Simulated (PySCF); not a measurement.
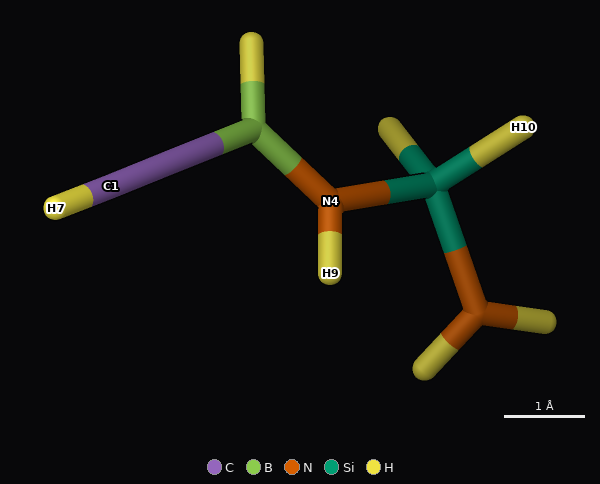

Figure 1. The structure as given in the input (stick view, seen at a tilt; atoms are numbered from 1 in the order of the input).

# C2H7BN2Si: NMR shielding calculation

C2H7BN2Si, SMILES C#CBN[SiH2]N, computed with GIAO PBE0/pcSseg-1 NMR shielding, non-relativistic, gas phase (PySCF 2.14.0).

The geometry comes from this level: GFN2-xTB. It belongs to a series of runs on one base structure; here: H on B replaced by ethynyl. Figures and captions count atoms from 1; the log counts them from 0 in places.

## Input
```
{"job": {"kind": "nmr", "xc": "PBE0", "basis": "pcSseg-1"}, "charge": 0, "multiplicity": 1}
C      3.663762     0.316747    -0.348224
C      2.577571    -0.181528    -0.201939
B      1.205341    -0.804727    -0.017137
N      0.074949     0.011520     0.066239
Si    -1.586829    -0.428606     0.335969
N     -2.432117     1.036480    -0.004712
H      4.617602     0.742697    -0.476094
H      1.079375    -1.969193     0.049489
H      0.237177     1.008299     0.023466
H     -1.857885    -0.715667     1.746674
H     -1.896681    -1.581642    -0.519693
H     -2.273685     1.494803    -0.888660
H     -3.412971     1.071304     0.216893
```

The first line tells a small driver script what to run in PySCF; the rest is the geometry in Å.

Launch command:
```bash
OMP_NUM_THREADS=1 python <driver script> task.json out
```

## Output
```
coarse grid: 11352 points
cycle   1  E = -503.7715407538  dE =  5.857e-01  |g| = 5.801e-01  |ddm| = 3.257e+00
cycle   2  E = -503.7221760309  dE =  4.936e-02  |g| = 7.476e-01  |ddm| = 1.121e+00
cycle   3  E = -503.8433131117  dE = -1.211e-01  |g| = 1.522e-01  |ddm| = 6.539e-01
cycle   4  E = -503.8485148935  dE = -5.202e-03  |g| = 5.704e-02  |ddm| = 1.334e-01
cycle   5  E = -503.8492583416  dE = -7.434e-04  |g| = 1.814e-02  |ddm| = 5.164e-02
cycle   6  E = -503.8493399170  dE = -8.158e-05  |g| = 3.869e-03  |ddm| = 1.683e-02
cycle   7  E = -503.8493431205  dE = -3.204e-06  |g| = 1.419e-03  |ddm| = 3.754e-03
final grid: 105144 points
cycle   8  E = -503.8778275030  dE = -2.306e-05  |g| = 7.627e-03  |ddm| = 2.251e-02
cycle   9  E = -503.8778188605  dE =  8.642e-06  |g| = 1.011e-02  |ddm| = 1.385e-02
cycle  10  E = -503.8778400615  dE = -2.120e-05  |g| = 8.650e-04  |ddm| = 7.751e-03
cycle  11  E = -503.8778402277  dE = -1.662e-07  |g| = 3.556e-04  |ddm| = 9.285e-04
cycle  12  E = -503.8778402537  dE = -2.602e-08  |g| = 1.601e-04  |ddm| = 3.317e-04
cycle  13  E = -503.8778402602  dE = -6.507e-09  |g| = 2.842e-05  |ddm| = 1.250e-04
cycle  14  E = -503.8778402604  dE = -1.537e-10  |g| = 1.304e-05  |ddm| = 2.794e-05
```

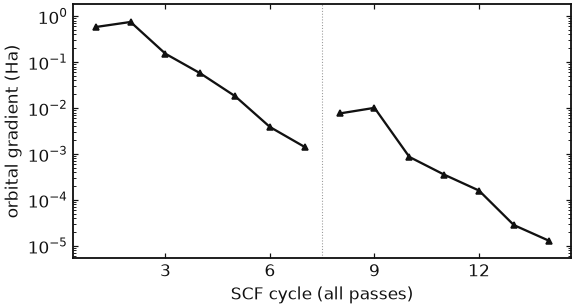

Figure 2. Convergence of the self-consistent field: orbital gradient against the SCF cycle. The dotted line marks the change from a coarse to the final integration grid. The first 7 cycles use a coarse grid, the final grid takes over at cycle 8, and the field converges after 14 cycles in all.

```
converged SCF energy = -503.8778402604

GIAO shielding tensors (ppm)
atom      isotropic    diamagn.    paramagn.     s11        s22        s33       span
  0 C       81.495     261.485    -179.991     12.272     22.430    209.782    197.510
  1 C       90.816     255.608    -164.792    -16.447     -5.800    294.694    311.141
  2 B       68.500     195.786    -127.286     27.623     53.570    124.307     96.684
  3 N      133.187     325.043    -191.856     11.824    182.098    205.639    193.816
  4 Si     378.707     879.325    -500.618    349.612    368.279    418.230     68.618
  5 N      254.648     316.193     -61.545    215.370    258.429    290.147     74.776
  6 H       29.068      33.311      -4.244     25.022     25.413     36.767     11.745
  7 H       26.956      29.662      -2.707     25.245     26.875     28.747      3.502
  8 H       27.201      34.274      -7.073     22.035     28.422     31.146      9.111
  9 H       26.563      28.950      -2.387     23.430     24.613     31.645      8.215
 10 H       26.234      29.269      -3.036     22.832     24.771     31.099      8.267
 11 H       31.433      31.439      -0.006     24.303     28.433     41.563     17.260
 12 H       31.573      28.320       3.252     24.357     26.693     43.668     19.310
```

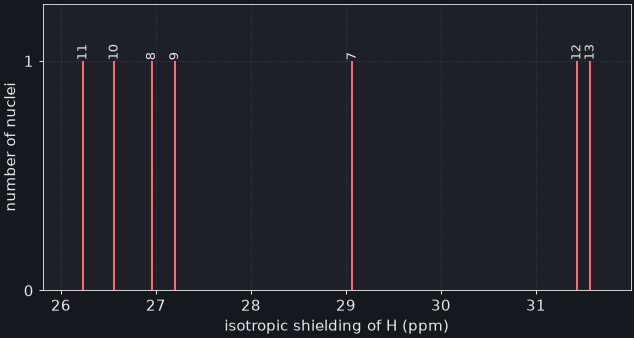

Figure 3. Isotropic shieldings of the hydrogen nuclei in this fixed geometry, labelled by atom number; shielding grows to the right, so chemical shift grows to the left. The least shielded is H11 (26.2 ppm), the most shielded H13 (31.6 ppm).

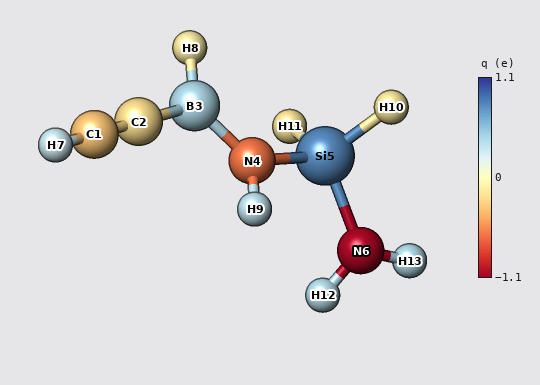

Figure 4. ESP-fitted charges, as the colour of each atom (ball-and-stick view, seen at a tilt; atoms are numbered from 1 in the order of the input). By element: C −0.32 to −0.21, B +0.41, N −1.05 to −0.62, Si +0.79 and H −0.16 to +0.40 e.

## Results in brief

| quantity | value |
| --- | --- |
| outcome | converged |
| total energy | −503.877840 hartree |
| HOMO | −7.65 eV |
| LUMO | −0.87 eV |
| dipole moment | 2.43 D |
| isotropic shielding, C | 81.5 to 90.8 ppm |
| isotropic shielding, B | 68.5 ppm |
| isotropic shielding, N | 133.2 to 254.6 ppm |
| isotropic shielding, Si | 378.7 ppm |
| isotropic shielding, H | 26.2 to 31.6 ppm |
| hardware | 1 CPU thread, shared host |
| wall time | 15 s |
| peak memory | 0.69 GiB |

Hardware used: one thread of Arm Neoverse V1. The machine was shared with other jobs.
